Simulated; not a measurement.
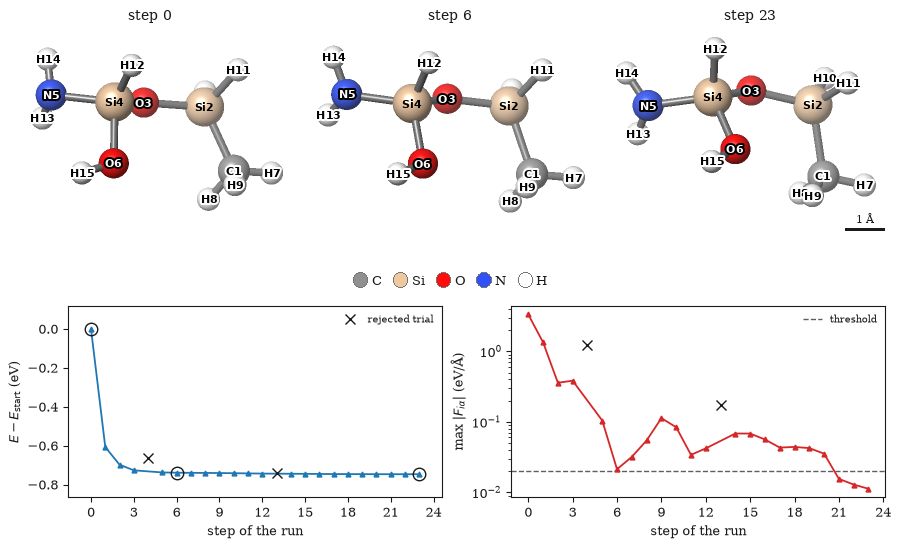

Frames of a relaxation of CH9NO2Si2, marked on the history of the run. The picture is a ball-and-stick view, seen at a tilt.

The run was meant to prepare an end point of a later path (hydrogen shift) calculation, from a guessed geometry; whether the relaxed structure still is that end point isn't judged here.

Theory: RKS PBE/6-31G*.

The input:
```yaml
crystal:
  periodic: [false, false, false]
  atoms:
    - { symbol: C, position_ang: [-0.5568, -1.8576, 1.6112] }
    - { symbol: Si, position_ang: [0.6981, -1.5163, 0.3286] }
    - { symbol: O, position_ang: [0.3683, -0.2071, -0.6589] }
    - { symbol: Si, position_ang: [0.3688, 1.4308, -0.5252] }
    - { symbol: "N", position_ang: [-0.0822, 1.9512, -2.0869] }
    - { symbol: O, position_ang: [-1.0157, 1.8978, 0.3492] }
    - { symbol: H, position_ang: [-0.3457, -2.6925, 2.2076] }
    - { symbol: H, position_ang: [-1.542, -1.9606, 1.1246] }
    - { symbol: H, position_ang: [-0.6975, -0.9433, 2.321] }
    - { symbol: H, position_ang: [0.832, -2.7116, -0.5105] }
    - { symbol: H, position_ang: [2.0029, -1.3153, 1.0155] }
    - { symbol: H, position_ang: [1.5562, 2.0648, -0.0429] }
    - { symbol: H, position_ang: [-0.8481, 1.3594, -2.4476] }
    - { symbol: H, position_ang: [0.7016, 1.8049, -2.6416] }
    - { symbol: H, position_ang: [-1.4616, 2.6446, -0.0147] }
basis:
  gaussian: { orbitals: "6-31G*" }
hamiltonian:
  xc: pbe
relax:
  f_tol: 0.02
  max_steps: 50
```

Run as
```bash
dft run input.yaml --threads 2 --pin off --max-ram 3072MiB --backend cpu --events-out ev --progress --plain --runs-dir out
```

Describe the path.

Answer. H15 moves most after the best rigid fit: 0.90 Å. By element the largest moves are H 0.90 Å, O 0.67 Å, C 0.33 Å, N 0.31 Å, Si 0.29 Å. Some distances before and after: Si4–H12 1.430 → 1.497 Å, C1–H9 1.166 → 1.103 Å, C1–H7 1.048 → 1.104 Å, C1–Si2 1.827 → 1.881 Å. Among the angles between lasting bonds that change: Si4–N5–H14 105.3° → 117.1°, O3–Si4–N5 103.3° → 115.1°, N5–Si4–O6 99.9° → 109.5°. Among other motions, groups turn about O3–Si4 by about 40°, Si4–O6 by about 20°. The energy falls by 0.746 eV in 21 accepted moves (23 points after the start). The largest force component goes from 3.3 to 0.011 eV/Å. The line search rejected the trial steps at points 4, 13 of the run, counted from 0. Cost: 95 s on 2 threads of AMD EPYC 7R43 64-Core Processor (Zen 3), with other jobs on the host, peak memory 0.19 GiB. From step 0 to 6: H14 moves most (0.47 Å), energy −0.738 eV. From step 6 to 23: O and H atoms move most (0.60 Å), energy −0.008 eV.

```tsv
step	E − E(0), eV	largest force component, eV/Å	note
0	0.0000	3.3401	
1	-0.6067	1.3445	
2	-0.6972	0.3590	
3	-0.7262	0.3833	
4	-0.6616	1.2118	rejected
5	-0.7371	0.1044	
6	-0.7384	0.0213	
7	-0.7390	0.0318	
8	-0.7396	0.0545	
9	-0.7401	0.1127	
10	-0.7410	0.0838	
11	-0.7420	0.0340	
12	-0.7429	0.0420	
13	-0.7410	0.1759	rejected
14	-0.7438	0.0683	
15	-0.7443	0.0682	
16	-0.7448	0.0563	
17	-0.7454	0.0432	
18	-0.7456	0.0441	
19	-0.7458	0.0424	
20	-0.7460	0.0353	
21	-0.7461	0.0155	
22	-0.7462	0.0129	
23	-0.7462	0.0112
```
